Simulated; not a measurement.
C2H8BGa

Input file:

```
crystal:
  periodic: [false, false, false]
  atoms:
    - {symbol: C, position_ang: [-0.072484, 0.168066, -0.055897]}
    - {symbol: C, position_ang: [-0.342047, 0.189149, -1.563935]}
    - {symbol: B, position_ang: [1.455785, -0.267754, 0.299122]}
    - {symbol: Ga, position_ang: [0.659889, -2.120100, 1.357451]}
    - {symbol: H, position_ang: [1.622785, -0.403167, 1.560094]}
    - {symbol: H, position_ang: [2.331323, 0.463186, -0.113773]}
    - {symbol: H, position_ang: [1.713928, -1.441374, -0.151555]}
    - {symbol: H, position_ang: [-1.357273, 0.544455, -1.807688]}
    - {symbol: H, position_ang: [-0.228066, -0.816247, -2.003648]}
    - {symbol: H, position_ang: [0.377452, 0.845478, -2.079434]}
    - {symbol: H, position_ang: [-0.871363, -0.448714, 0.423727]}
    - {symbol: H, position_ang: [-0.233748, 1.168602, 0.383149]}
basis:
  gaussian: {orbitals: def2-TZVPD}
hamiltonian: {xc: {name: PBE0}}
output: {forces: true, orbitals: {seedname: orbitals}}
```

Launched as:

```sh
dft run input.yaml --threads 2 --pin off --max-ram 4350MiB --events-out events.jsonl --progress --plain --runs-dir runs
```

Geometry: B3LYP-D3(BJ)/def2-SVP.

These are results of isolated molecule in a Gaussian basis; Kohn-Sham density functional theory, functional PBE0, not measurements.

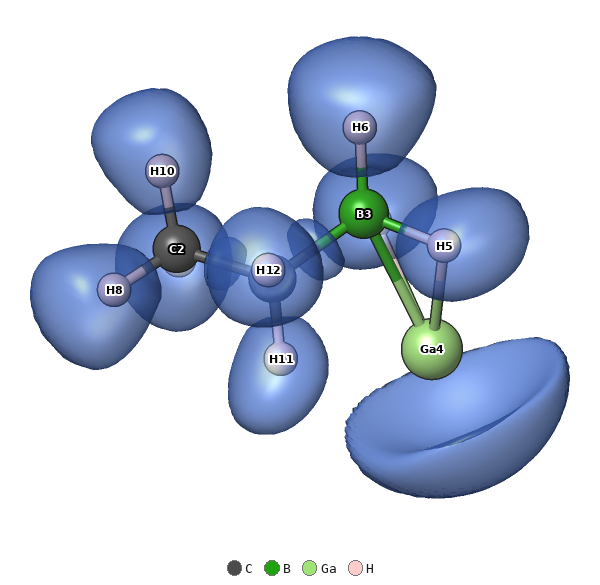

Figure 1. Isosurface of the electron localisation function at 0.85 (blue), seen across its widest extent. Core shells and regions of very low density are left out.

> Identify the bonds, lone pairs and shells in this picture.

The ELF exceeds this value in one region between bonded B–C atoms (shared pairs), one region between bonded C–C atoms (shared pairs), eight regions around hydrogen nuclei and one lobe on Ga, pointing away from the bonds (lone pairs). Profiles from the grid: Ga4···H7 (1.96 Å): the ELF climbs to about 1 towards the hydrogen. C–C (1.53 Å): the ELF peaks at about 0.95 between the atoms, as expected for a shared electron pair.

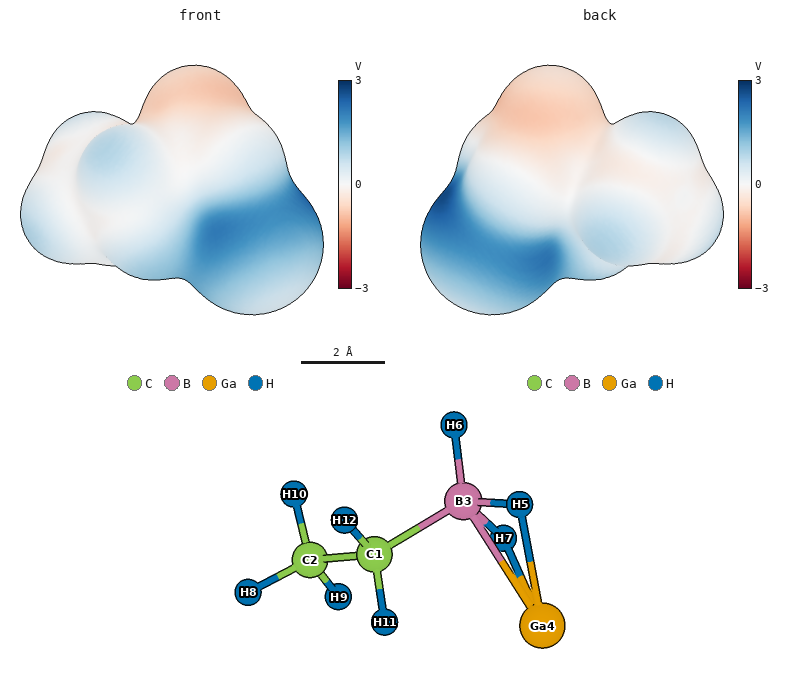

Figure 2. The molecular electrostatic potential painted on the density surface at 0.004 e/bohr³, seen from the front and from behind; the colour scale runs from red (negative) to blue (positive). The bare structure is drawn below in the same view.

> Describe the electrostatic potential map.

The most negative region (about −0.8 V) lies over H6, the most positive (about +2.6 V) over Ga4.

> What dipole moment does the calculation give?

Its dipole moment is 1.90 D.

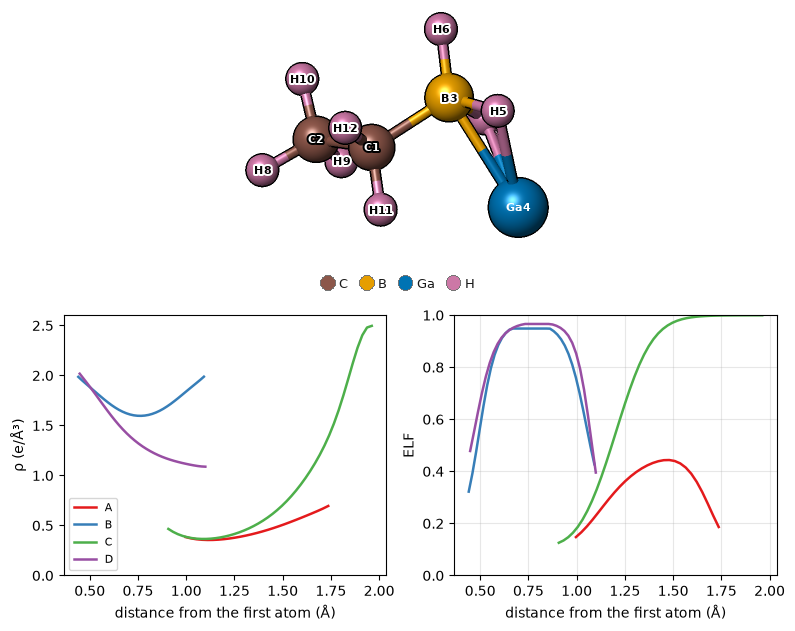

Figure 3. Total electron density and electron localisation function along straight lines between neighbouring atoms. The curves leave out the atomic cores. The structure is drawn too.

> Which curve belongs to which contact (C–B, C–C, Ga–B and Ga–H)? The first atom named is at distance zero.

Curve A: Ga–B (2.28 Å): ρ is about 0.36 e/Å³ halfway; the ELF is about 0.25 at the midpoint. Curve B: C–C (1.53 Å): ρ is about 1.6 e/Å³ halfway; the ELF peaks at about 0.95 between the atoms; localised, covalent bonding. Curve C: Ga4···H7 (1.96 Å): the density falls to about 0.37 e/Å³ on the way; the ELF climbs to about 1 towards the hydrogen. Curve D: C–B (1.63 Å): ρ at the midpoint is about 1.2 e/Å³; the ELF peaks at about 0.95 between the atoms: a shared electron pair.

Run time: the run behind this (12 atoms in its input) needed 9.3 s of wall time on 2 threads of Arm Neoverse V2. The host was shared, and the program was a development build.
